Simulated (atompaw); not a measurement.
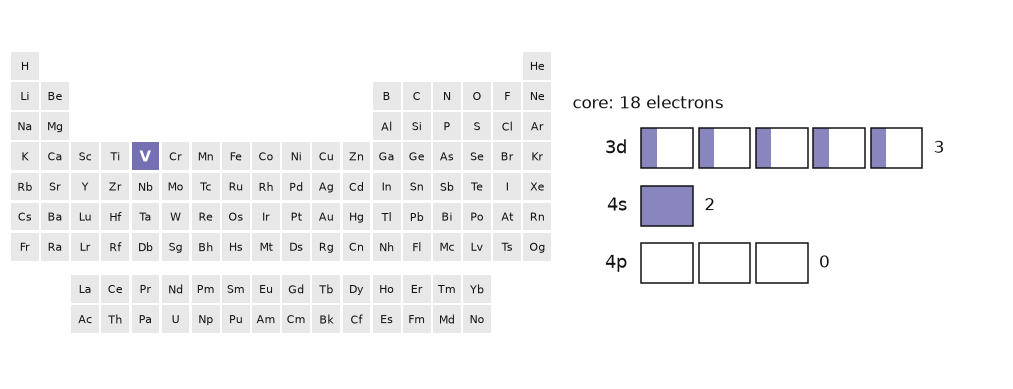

**Figure 1.** Left, the place of vanadium in the periodic table; right, the valence shells of the reference configuration: a box for each of the 2l + 1 orbitals, shaded by the share of the shell that is filled, with the electron count at the right.

# Run report: V, pseudopotential generation

System: vanadium (V, Z = 23), core [Ar], reference valence 3d3 4s2 4p0, valence charge 5.
Method: PAW (atompaw) potential, PBE, scalar-relativistic, made with atompaw 4.2.0.5.

Input file:
```
V 23
GGA-PBE scalarrelativistic loggrid 1500 logderivrange -2 5 176
4 4 3 0 0 0
4 1 0
3 2 3
0 0 0
c
c
c
v
c
c
v
v
2
3.00 2.60 2.15 2.10
y
1.45
n
y
3.65
n
y
3.15
n
custom rrkj vanderbiltortho sinc
3 0 troulliermartins
2.15
3.00
3.00
3.00
1.90
1.90
```

The lines that ask for output files, and the closing END, are left off the end of the input.

Command:
```bash
atompaw < V.input > V.log
```

Output:
```
 Completed calculations for V (AE)

 Exchange-correlation type: GGA, Perdew-Burke-Ernzerhof

 Radial integration grid is logarithmic
 r0 =   3.5730895E-04 h =   8.2181060E-03   n =      1500 rmax =   8.0000000E+01

 Scalar relativistic calculation

 AEatom converged in  36 iterations
   nz     =  23.00
   delta  =       8.065707617277E-17

 All Electron Orbital energies:
  n  l      occupancy      energy
  1  0      2.0000000E+00 -3.9429617E+02
  2  0      2.0000000E+00 -4.4293241E+01
  3  0      2.0000000E+00 -5.1622107E+00
  4  0      2.0000000E+00 -3.4560820E-01
  2  1      6.0000000E+00 -3.6981453E+01
  3  1      6.0000000E+00 -3.2369729E+00
  4  1      0.0000000E+00 -1.0612241E-01
  3  2      3.0000000E+00 -3.7959068E-01

 Total energy
   Total                    :    -1898.01046936665171

 ---
 Completed calculations for V (SC)

 Exchange-correlation type: GGA, Perdew-Burke-Ernzerhof

 Radial integration grid is logarithmic
 r0 =   3.5730895E-04 h =   8.2181060E-03   n =      1500 rmax =   8.0000000E+01

 Scalar relativistic calculation

 SCatom converged in   1 iterations
   nz     =  23.00
   delta  =       8.603360878238E-18

 Valence Electron Orbital energies:
  n  l      occupancy      energy
   4  0      2.0000000E+00 -3.4560820E-01
   4  1      0.0000000E+00 -1.0612241E-01
   3  2      3.0000000E+00 -3.7959068E-01

 Total energy
   Total                    :    -1898.01046936664784
   Valence                  :      -97.00963446957124

 PAW parameters:
       lmax =            2
         rc =    3.0128553059558079
        irc =         1101
   rc_shape =    2.6199694370492246
    rc_vloc =    2.1509258434835821
    rc_core =    2.1158558957481937
   Vloc: Norm-conserving Troullier-Martins with l= 3;e=   0.0000E+00
   Projector type: RRKJ pseudization + Vanderbilt ortho.
   Sinc^2 compensation charge shape zeroed at   2.6200E+00

 Number of basis functions     6
 No.   n  nodes  l      Energy         Cp coeff         Occ
  1    4    3    0   -0.3456082E+00  0.1123002E+03  0.2000000E+01
  2  999    4    0    0.1450000E+01  0.4347961E+00  0.0000000E+00
  3    4    2    1   -0.1061224E+00  0.2055706E+02  0.0000000E+00
  4  999    3    1    0.3650000E+01  0.8245017E+00  0.0000000E+00
  5    3    0    2   -0.3795907E+00 -0.1641947E+02  0.3000000E+01
  6  999    1    2    0.3150000E+01  0.6411287E-01  0.0000000E+00

 Eigenvalues of overlap operator (in the basis of projectors):
    1       -5.84009523E-03
    2        1.97803333E-02
    3        1.17243438E+00
    4        1.84631631E+01
    5        6.23636529E+01
    6        1.56917880E+04

The overlap operator has at least one negative eigenvalue!
It might be not positive definite...
Program is stopping.
This probably means that your projectors are too similar
or that your PAW basis is incomplete.
Advice: try to change your input parameters (f.i. : reference energies).
```

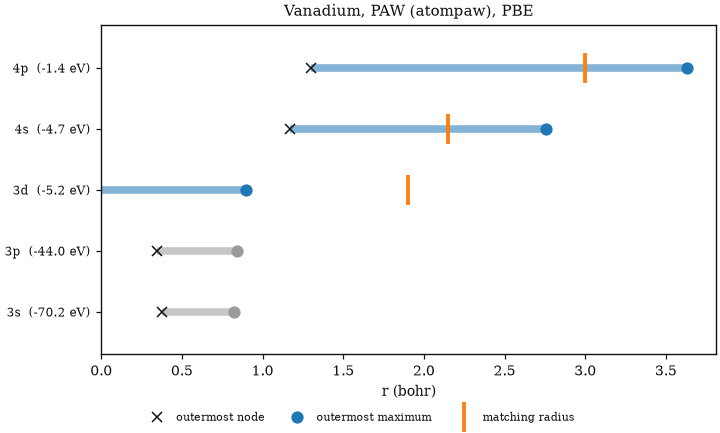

**Figure 2.** Outer shells of the all-electron reference atom: each bar runs from the outermost node (or the nucleus) to the outermost maximum of u(r); the tick is the radius chosen for the pseudo-wave. Shells without a tick have no pseudo-wave of their own. Levels, nodes and maxima are from ld1.x, scalar-relativistic.

- Radii against the shells: 3d: 1.90 bohr, outside the maximum; 4s: 2.15 bohr, between node and maximum; 4p: 3.00 bohr, between node and maximum.

What the run reported:

- outcome: ended with an error
- hardware: 1 CPU thread, shared host
- wall time: 3 s

Diagnosis:

The generator stopped with the message “atompaw: The overlap operator has at least one negative eigenvalue!”. In words: the overlap operator built from these waves and projectors is not positive definite.
